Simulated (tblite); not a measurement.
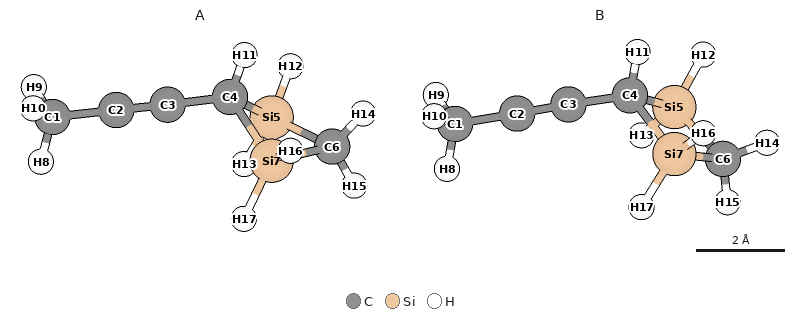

Two geometries of C5H10Si2, drawn at one scale. One is the start of a relaxation, the other its converged end. A ball-and-stick model, seen from a free direction.

Level of theory: tblite 0.8.0, GFN2-xTB geometry optimisation, gas phase. 

Which geometry has the lower energy?

Structure B is the relaxed one. After 77 geometry steps the energy has fallen by 7.19 kcal/mol. H15 moves most after the best rigid fit: 0.74 Å. By element the largest moves are H 0.74 Å, C 0.37 Å, Si 0.25 Å. Near-neighbour distances that change, for instance: C4–Si5 1.907 → 1.936 Å, Si5–H13 1.490 → 1.462 Å, C1–C2 1.475 → 1.450 Å, Si5–H12 1.491 → 1.466 Å. Bond angles that change, for instance: Si5–C6–Si7 84.9° → 92.9°, Si5–C4–Si7 84.3° → 91.8°, C3–C4–H11 114.9° → 108.2°. Groups turn about C6–Si7 by about 20°, Si5–C6 by about 20°, C4–Si7 by about 20°.
